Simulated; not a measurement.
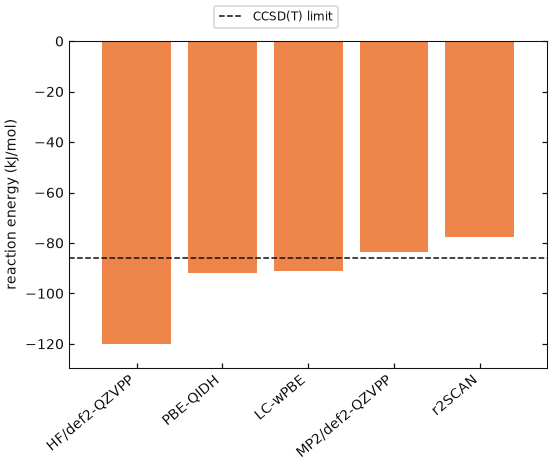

Electronic reaction energy of CHF₃Se (FC(F)(F)[SeH]) + H₂ ([H][H]) → H₂Se ([SeH2]) + CHF₃ (FC(F)F) (SMILES in brackets) at several levels (functionals in def2-TZVPP unless a basis is named), isolated molecules at PBE0-D4 triple-zeta geometries, minima by their frequencies, no zero-point or thermal terms. The line is frozen-core CCSD(T) at the basis limit (MP2 extrapolated from triple and quadruple zeta, plus CCSD(T) less MP2 in a smaller set). PBE-QIDH holds a correlation term that converges slowly with the basis, so part of the distance to the limit is basis error. No dispersion term is added to PBE-QIDH. The distance of MP2/def2-QZVPP to the limit includes basis error.

Q: What do zero-point energy and temperature add?

A: Zero-point change 18.5 kJ/mol; at 298.15 K and 1 bar the CCSD(T) limit plus thermal terms gives an enthalpy of reaction of −71.3 and a free energy of −79.5 kJ/mol (harmonic PBE0-D4 modes, ideal gas).

Q: Which level comes closest to the line (CCSD(T) limit), and which misses most?

A: Closest MP2/def2-QZVPP (−83.7 kJ/mol), against −86.0 kJ/mol; farthest HF/def2-QZVPP (−120.0 kJ/mol).

Note: no scalar relativity up to krypton; outer-core shells are correlated without core-valence functions, which makes the correlated values less sure.
